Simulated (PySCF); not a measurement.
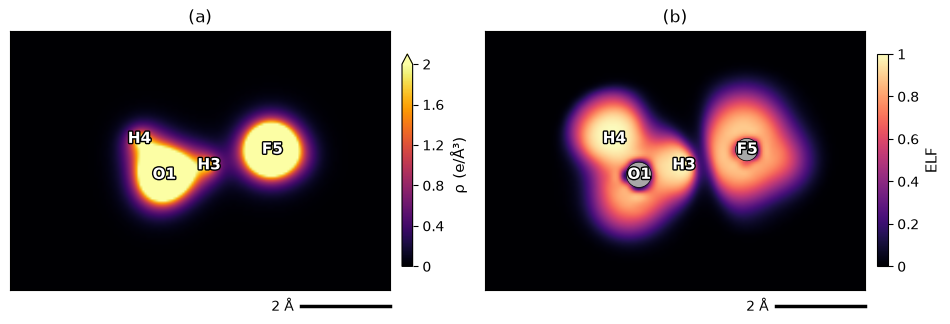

Figure 1: H₃O···HF (SMILES [OH3+].F) (charge +1). (a) total electron density; (b) ELF on the plane of atoms H3, O1 and H4. Grey discs cover the atomic cores in the ELF map.

Geometry: PBE0-D3(BJ)/def2-TZVPD.

The calculation used PySCF 2.14.0, wB97M-D3(BJ)/def2-TZVPD, SCF density, gas phase.

```xyz
6

O     0.0581   -0.0320    0.1918
H    -0.5670    0.3408   -0.4559
H     0.2286   -1.0318    0.0431
H     0.8819    0.4878    0.2185
F     0.5131   -2.4231   -0.2602
H     0.3283   -3.1744    0.2625
```

**What does the map show?**

The section cuts through O, H and F sites.
F5···H3 (1.45 Å): the density falls to about 0.47 e/Å³ on the way; the ELF dips to about 0.20 between them; by its geometry a hydrogen bond between the two molecules, with no shared pair.
O–H (0.97 Å): the density is about 3.8 e/Å³ at the midpoint; the ELF climbs to about 1 towards the hydrogen, as it does in any bond to H (an ordinary covalent bond to hydrogen).
The ELF also peaks beside F5, away from the bonds: lone-pair regions.

Timing: the PySCF run behind this (6 atoms in its input) needed 10 s of wall time on one thread of Arm Neoverse V1, with a peak memory of 0.5 GiB. The host was shared with other jobs.
